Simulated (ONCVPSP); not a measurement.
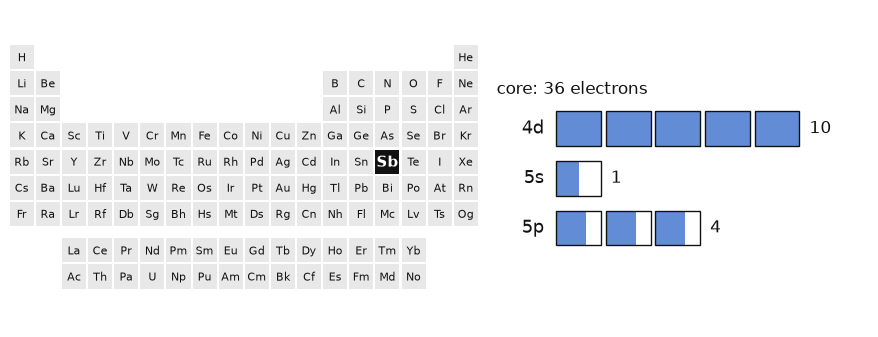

Left, the place of antimony in the periodic table; right, the valence shells of the reference configuration: a box for each of the 2l + 1 orbitals, shaded by the share of the shell that is filled, with the electron count at the right.

## Pseudopotential generation for Sb

Antimony (Sb, Z = 51), core [Kr], reference valence 4d10 5s1 5p4, valence charge 15. Computed at this level: ONCV potential, Wu-Cohen, scalar-relativistic, made with ONCVPSP 4.0.1.

**Input file**
```
# ATOM AND REFERENCE CONFIGURATION
# atsym  z   nc   nv     iexc    psfile
  Sb 51.00    8    3  -118130      upf
#
#   n    l    f
    1    0    2.00
    2    0    2.00
    2    1    6.00
    3    0    2.00
    3    1    6.00
    3    2   10.00
    4    0    2.00
    4    1    6.00
    4    2   10.00
    5    0    1.00
    5    1    4.00
#
# PSEUDOPOTENTIAL AND OPTIMIZATION
# lmax
    2
#
#   l,   rc,      ep,       ncon, nbas, qcut
    0    1.60    0.00    4    7    3.20
    1    2.55    0.00    4    8    3.70
    2    1.20    0.00    3    7   11.80
#
# LOCAL POTENTIAL
# lloc, lpopt,  rc(5),   dvloc0
    4    5    0.95    2.00
#
# VANDERBILT-KLEINMAN-BYLANDER PROJECTORs
# l, nproj, debl
    0    2    0.70
    1    3    0.70
    2    3    3.90
#
# MODEL CORE CHARGE
# icmod, fcfact, rcfact
    3    7.40    1.10
#
# LOG DERIVATIVE ANALYSIS
# epsh1, epsh2, depsh
   -3.00    5.00    0.02
#
# OUTPUT GRID
# rlmax, drl
    6.00    0.01
#
# TEST CONFIGURATIONS
# ncnf
    4
# nvcnf
#   n    l    f
    3
    4    2   10.00
    5    0    2.00
    5    1    3.00
#
    3
    4    2   10.00
    5    0    2.00
    5    1    2.00
#
    3
    4    2   10.00
    5    0    2.00
    5    1    1.00
#
    3
    4    2    9.00
    5    0    2.00
    5    1    4.00
#
```

Run as:
```bash
oncvpsp.x < Sb.dat > Sb.out
```

**The program's output (extracts)**
```
ONCVPSP  (Optimized Norm-Conservinng Vanderbilt PSeudopotential)
scalar-relativistic version 4.0.1

#   n    l    f        energy (Ha)
    1    0    2.00    -1.1136249E+03
    2    0    2.00    -1.6950306E+02
    2    1    6.00    -1.5220505E+02
    3    0    2.00    -3.3267365E+01
    3    1    6.00    -2.7627968E+01
    3    2   10.00    -1.9012296E+01
    4    0    2.00    -5.5172808E+00
    4    1    6.00    -3.7893990E+00
    4    2   10.00    -1.2800067E+00
    5    0    1.00    -5.0305557E-01
    5    1    4.00    -1.9944783E-01

Reference configufation results
  iterations    26
  all-electron total energy (Ha)   -6.48038987D+03

Begin loop to  construct optimized pseudo wave functions
and semi-local pseudopoentials for all angular momenta

   Wellstate for l =  0  n =  6
     eigenvalue =   0.1969
     asymptotic potential =   0.6969
     half-point radius =  6.3345

Calculating optimized projector #   1

 for l=   0

    Fraction of norm inside rc  0.209780
    Optimizing pswf for qcut=   3.21 a_B^-1,  ecut=   5.15 Ha
    Residual kinetic energy error=  7.31D-03 Ha

    Energy error per electron        Cutoff
         Ha          eV             Ha
         0.01000     0.27211        4.82
         0.00100     0.02721       37.19
         0.00010     0.00272       49.00
         0.00001     0.00027       72.74

Calculating optimized projector #   2

 for l=   0

    Fraction of norm inside rc  0.068419
    Optimizing pswf for qcut=   3.21 a_B^-1,  ecut=   5.15 Ha
    Residual kinetic energy error=  5.47D-03 Ha

    Energy error per electron        Cutoff
         Ha          eV             Ha
         0.01000     0.27211        4.53
         0.00100     0.02721        7.00
         0.00010     0.00272       35.90
         0.00001     0.00027       68.77

   Wellstate for l =  1  n =  6
     eigenvalue =   0.5006
     asymptotic potential =   1.0006
     half-point radius =  5.0776

   Wellstate for l =  1  n =  7
     eigenvalue =   1.2006
     asymptotic potential =   1.7006
     half-point radius =  5.5470

Calculating optimized projector #   1

 for l=   1

    Fraction of norm inside rc  0.458079
    Optimizing pswf for qcut=   3.70 a_B^-1,  ecut=   6.84 Ha
    Residual kinetic energy error=  1.37D-04 Ha

    Energy error per electron        Cutoff
         Ha          eV             Ha
         0.01000     0.27211        1.62
         0.00100     0.02721        5.02
         0.00010     0.00272        7.71
         0.00001     0.00027       28.39

Calculating optimized projector #   2

 for l=   1

    Fraction of norm inside rc  0.230875
    Optimizing pswf for qcut=   3.70 a_B^-1,  ecut=   6.84 Ha
    Residual kinetic energy error=  3.57D-04 Ha

    Energy error per electron        Cutoff
         Ha          eV             Ha
         0.01000     0.27211        2.63
         0.00100     0.02721        5.85
         0.00010     0.00272       10.29
         0.00001     0.00027       20.43

Calculating optimized projector #   3

 for l=   1

    Fraction of norm inside rc  0.128655
    Optimizing pswf for qcut=   3.70 a_B^-1,  ecut=   6.84 Ha
    Residual kinetic energy error=  7.50D-04 Ha

    Energy error per electron        Cutoff
         Ha          eV             Ha
         0.01000     0.27211        3.79
         0.00100     0.02721        6.56
         0.00010     0.00272       13.65
         0.00001     0.00027       42.90

   Wellstate for l =  2  n =  6
     eigenvalue =   2.6200
     asymptotic potential =   3.1200
     half-point radius =  2.9695

   Wellstate for l =  2  n =  7
     eigenvalue =   6.5200
     asymptotic potential =   7.0200
     half-point radius =  2.6286

Calculating optimized projector #   1

 for l=   2

    Fraction of norm inside rc  0.713454
    Optimizing pswf for qcut=  11.79 a_B^-1,  ecut=  69.48 Ha
    Residual kinetic energy error=  4.33D-07 Ha

    Energy error per electron        Cutoff
         Ha          eV             Ha
         0.01000     0.27211       38.15
         0.00100     0.02721       47.75
         0.00010     0.00272       55.53
         0.00001     0.00027       62.05

Calculating optimized projector #   2

 for l=   2

    Fraction of norm inside rc  0.059441
    Optimizing pswf for qcut=  11.79 a_B^-1,  ecut=  69.48 Ha
    Residual kinetic energy error=  6.17D-07 Ha

    Energy error per electron        Cutoff
         Ha          eV             Ha
         0.01000     0.27211       34.50
         0.00100     0.02721       45.75
         0.00010     0.00272       54.80
         0.00001     0.00027       62.20

Calculating optimized projector #   3

 for l=   2

    Fraction of norm inside rc  0.061138
    Optimizing pswf for qcut=  11.79 a_B^-1,  ecut=  69.48 Ha
    Residual kinetic energy error=  4.18D-06 Ha

    Energy error per electron        Cutoff
         Ha          eV             Ha
         0.01000     0.27211       39.38
         0.00100     0.02721       50.22
         0.00010     0.00272       59.51
         0.00001     0.00027       66.85

Construct Vanderbilt / Kleinmman-Bylander projectors

B matrix Hermiticity error, ll=   0
   1   2    3.7039E-05

  Orthonormal projector coefficients  2.6411E+01  6.7346E+00

B matrix Hermiticity error, ll=   1
   1   2    3.8382E-05
   1   3   -6.8395E-05
   2   3    3.3962E-05

  Orthonormal projector coefficients  9.7785E+00  2.8316E+00  4.4732E-01

B matrix Hermiticity error, ll=   2
   1   2   -6.2673E-04
   1   3    1.0778E-03
   2   3    2.7691E-04

  Orthonormal projector coefficients  3.7984E+00  6.6595E-01  1.8191E-01

Model core correction analysis
  based on d2Exc/dn_idn_j

d2excae - all-electron derivatives

   -2.353736D-02   -6.820829D-03   -3.378992D-03
   -6.820399D-03   -2.468609D-02   -1.977398D-02
   -3.378957D-03   -1.977446D-02   -2.103027D-02

d2excps - pseudofunction derivatives with no core correction

   -3.798233D-02   -8.352070D-03   -4.070002D-03
   -8.351706D-03   -2.552298D-02   -2.008917D-02
   -4.070032D-03   -2.008974D-02   -2.102879D-02

rms 2nd derivative error    4.889908E-03

rmatch, rhocmatch    0.8566   16.2567

Teter function model core charge with specified parameters

d2excps - pseudofunction derivatives with core correction

   -2.994891D-02   -8.112579D-03   -3.983668D-03
   -8.112192D-03   -2.550186D-02   -2.008055D-02
   -3.983691D-03   -2.008112D-02   -2.102523D-02

rms 2nd derivative error    2.261518E-03

Pseudoatom total energy  -80.867354

Diagnostic tests using Vanderbilt-Kleinman-Bylander pseudopotentials
  1 or more projectors used as specified by nproj input data

   l    rcore       rmatch      e in        delta e   norm test  slope test

   0   1.6052665   1.6540058  -0.5030556   0.0000008   1.0000519   1.0000371
run_diag: lschvkbbe ERROR   2   1   0  60  1.96944429E-01  1.53056221E-01
   0   1.6052665   1.6540058   0.1969444  -0.0438882   0.0070222   0.0085531

   1   2.5597033   2.6374214  -0.1994478  -0.0000004   1.0000261   1.0000371
   1   2.5597033   2.6374214   0.5005522   0.0000003   1.0001158   1.0001158
   1   2.5597033   2.6374214   1.2005522   0.0000040   1.0001616   1.0001616

   2   1.2046033   1.2411777  -1.2800067   0.0000125   1.0002065   1.0002571
   2   1.2046033   1.2411777   2.6199933   0.0001826   1.0005292   1.0005292
   2   1.2046033   1.2411777   6.5199933   0.0006884   1.0005731   1.0005731

 Testing for bound ghosts
   n   l    E NL Schr. Eq   E Basis Diag.   E Cutoff

       0                       -4.747323     72.00  WARNING - GHOST(-)
   1   0       -0.503055       -0.492195     72.00

       1                       -0.338779     60.13  WARNING - GHOST(-)
   2   1       -0.199448       -0.198037     60.13

   3   2       -1.279994       -1.279003    237.60

 Testing for highly-localized positive-energy ghosts
       l    <radius>/rc     E Basis Diag.   E Cutoff

       0        0.910453       10.396548     72.00  WARNING - GHOST(+)

Test configuration 0

   n   l     f        eae           eps        diff
   1   0  2.0000-1113.62486664
   2   0  2.0000 -169.50306205
   2   1  6.0000 -152.20505031
   3   0  2.0000  -33.26736498
   3   1  6.0000  -27.62796777
   3   2 10.0000  -19.01229631
   4   0  2.0000   -5.51728075
   4   1  6.0000   -3.78939898
   4   2 10.0000   -1.28000667   -1.27999415    1.25D-05
   5   0  1.0000   -0.50305557   -0.50305477    7.94D-07
   5   1  4.0000   -0.19944783   -0.19944823   -3.97D-07

    Total energies and differences
      AE_ref= -6.48038987D+03  AE_tst= -6.48038987D+03  dif=  0.00D+00
      PS_ref= -8.08673536D+01  PS_tst= -8.08673536D+01  dif= -3.13D-13
      PSP excitation error=  3.13D-13

Test configuration 1

   n   l     f        eae           eps        diff
   1   0  2.0000-1113.57032011
   2   0  2.0000 -169.44949461
   2   1  6.0000 -152.15162927
   3   0  2.0000  -33.21310688
   3   1  6.0000  -27.57374411
   3   2 10.0000  -18.95814429
   4   0  2.0000   -5.46336502
   4   1  6.0000   -3.73580114
   4   2 10.0000   -1.22858486   -1.22874855   -1.64D-04
   5   0  2.0000   -0.47362619   -0.47384603   -2.20D-04
   5   1  3.0000   -0.17803953   -0.17807651   -3.70D-05

    Total energies and differences
      AE_ref= -6.48038987D+03  AE_tst= -6.48068949D+03  dif= -3.00D-01
      PS_ref= -8.08673536D+01  PS_tst= -8.11670919D+01  dif= -3.00D-01
      PSP excitation error=  1.19D-04

Test configuration 2

   n   l     f        eae           eps        diff
   1   0  2.0000-1113.88816083
   2   0  2.0000 -169.76580204
   2   1  6.0000 -152.46812465
   3   0  2.0000  -33.52886484
   3   1  6.0000  -27.88951731
   3   2 10.0000  -19.27389097
   4   0  2.0000   -5.77812079
   4   1  6.0000   -4.05044699
   4   2 10.0000   -1.54224200   -1.54122849    1.01D-03
   5   0  2.0000   -0.76230492   -0.76265711   -3.52D-04
   5   1  2.0000   -0.44280227   -0.44301365   -2.11D-04

    Total energies and differences
      AE_ref= -6.48038987D+03  AE_tst= -6.48038248D+03  dif=  7.39D-03
      PS_ref= -8.08673536D+01  PS_tst= -8.08598976D+01  dif=  7.46D-03
      PSP excitation error= -6.57D-05

Test configuration 3

   n   l     f        eae           eps        diff
   1   0  2.0000-1114.26030980
   2   0  2.0000 -170.13486308
   2   1  6.0000 -152.83754486
   3   0  2.0000  -33.89676304
   3   1  6.0000  -28.25744302
   3   2 10.0000  -19.64177843
   4   0  2.0000   -6.14369871
   4   1  6.0000   -4.41572024
   4   2 10.0000   -1.90539244   -1.90259380    2.80D-03
   5   0  2.0000   -1.08628856   -1.08696580   -6.77D-04
   5   1  1.0000   -0.74083717   -0.74148696   -6.50D-04

    Total energies and differences
      AE_ref= -6.48038987D+03  AE_tst= -6.47979309D+03  dif=  5.97D-01
      PS_ref= -8.08673536D+01  PS_tst= -8.02699597D+01  dif=  5.97D-01
      PSP excitation error= -6.16D-04

Test configuration 4

psatom: WARNING lschvkbb convergence error n,l,iter=   2   1  42
ea(ii),et,emin,emax -2.130282E-01 -2.343310E-01 -2.343310E-01 -2.343310E-01
run_config: WARNING for fully non-local PS atom, stg. 1
 WARNING no output for configuration 5
```

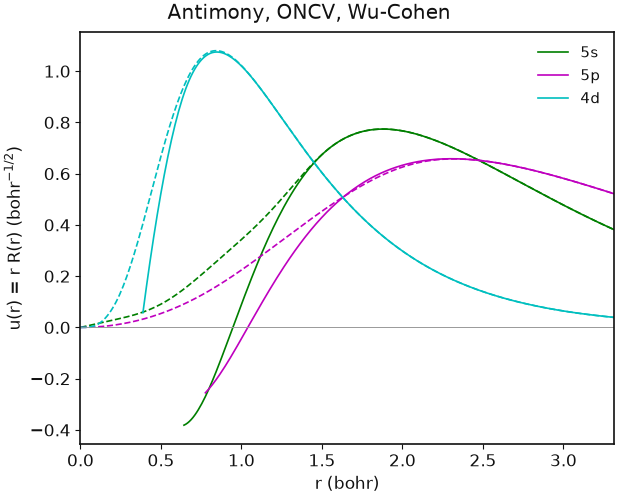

All-electron valence functions (solid) with their pseudo partners (dashed). The innermost oscillations of some all-electron curves aren't drawn. Reference configuration 4d10 5s1 5p4.

- Matching radii: 5s at 1.60 bohr; 5p at 2.55 bohr; 4d at 1.20 bohr. The curves merge smoothly, so the plot gives these only roughly.
- Nodes of the pseudo-waves: 5s has no node; 5p has no node; 4d has no node.
- Cutoffs needed: 48 Ha (loose) and 56 Ha (tight), as the cutoffs at which the residual kinetic energy of the hardest occupied pseudo-wave falls to 1 and 0.1 mHa per electron. The potential isn't sound: its ghost test gives GHOST(-) flagged for s at -129.2 eV, p at -9.2 eV; GHOST(+) flagged for s at 282.9 eV.

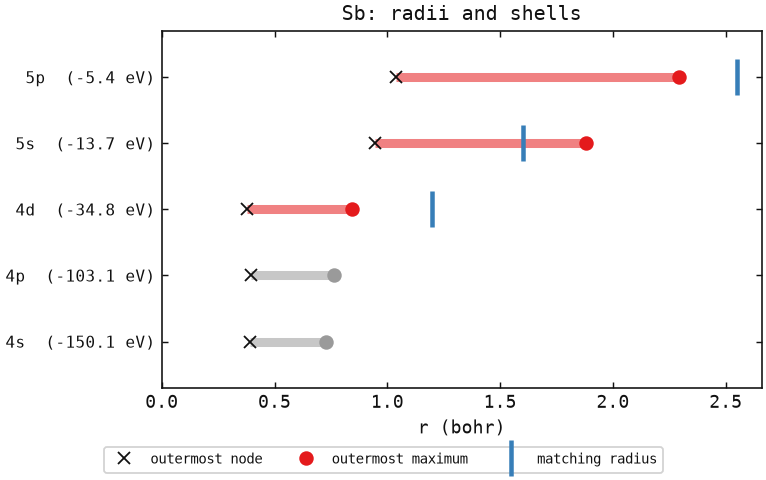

Outer shells of the all-electron reference atom: each bar runs from the outermost node (or the nucleus) to the outermost maximum of u(r); the tick is the radius chosen for the pseudo-wave. Shells without a tick have no pseudo-wave of their own. Levels, nodes and maxima are from ld1.x, scalar-relativistic.

- Radii against the shells: 4d: 1.20 bohr, outside the maximum; 5s: 1.60 bohr, between node and maximum; 5p: 2.55 bohr, outside the maximum.

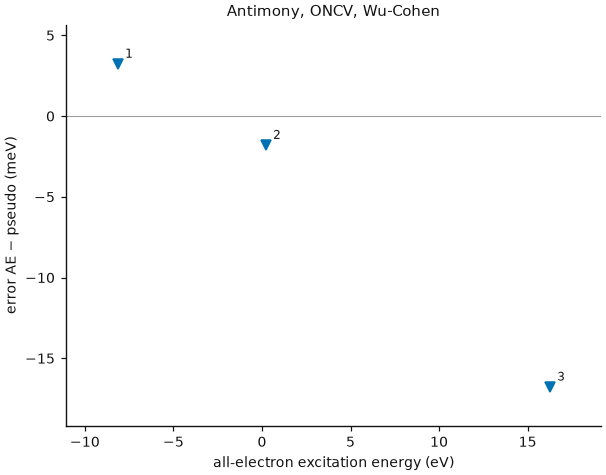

Errors, all-electron minus pseudo, of the energies of valence configurations relative to the unpolarised reference 4d10 5s1 5p4. Points: 1 = 4d10 5s2 5p3; 2 = 4d10 5s2 5p2; 3 = 4d10 5s2 5p1. Not all tests gave a result: 1 of 4 tests not solved.

- Worst configuration: 4d10 5s2 5p1 (charge +2): the error is -17 meV on an all-electron energy of +16.24 eV relative to the reference, or 0.1 %.
- Errors in meV: 4d10 5s2 5p3: +3.2; 4d10 5s2 5p2: -1.8; 4d10 5s2 5p1: -17.

**Summary**

- outcome: generated, with a ghost state
- cutoffs needed: 48 Ha and 56 Ha (the cutoffs at which the residual kinetic energy of the hardest occupied pseudo-wave falls to 1 and 0.1 mHa per electron)
- ghost test: GHOST(-) flagged for s at -129.2 eV, p at -9.2 eV; GHOST(+) flagged for s at 282.9 eV
- configuration tests: 1 of 4 tests not solved
- rms error of d²Exc/dni dnj: 4.89 mHa without and 2.26 mHa with the model core
- largest excitation error among the tests solved: -17 meV (all-electron minus pseudo) for 4d10 5s2 5p1
- range over which the phases arctan(r R′/R) at the test radius agree within 0.05 rad (a looser test near the poles than one of phase shifts): s: over the whole range computed; d: over the whole range computed; p: not judged, the stored energies step over a narrow level; f: not judged, local potential alone
- hardware: 1 CPU thread, shared host
- wall time: 3.9 s

**Remarks**

The potential has a bound ghost state, so it can't be used as it stands. Warnings of the program, in the generation or the tests: psatom: WARNING lschvkbb convergence error n,l,iter= 2 1 42.
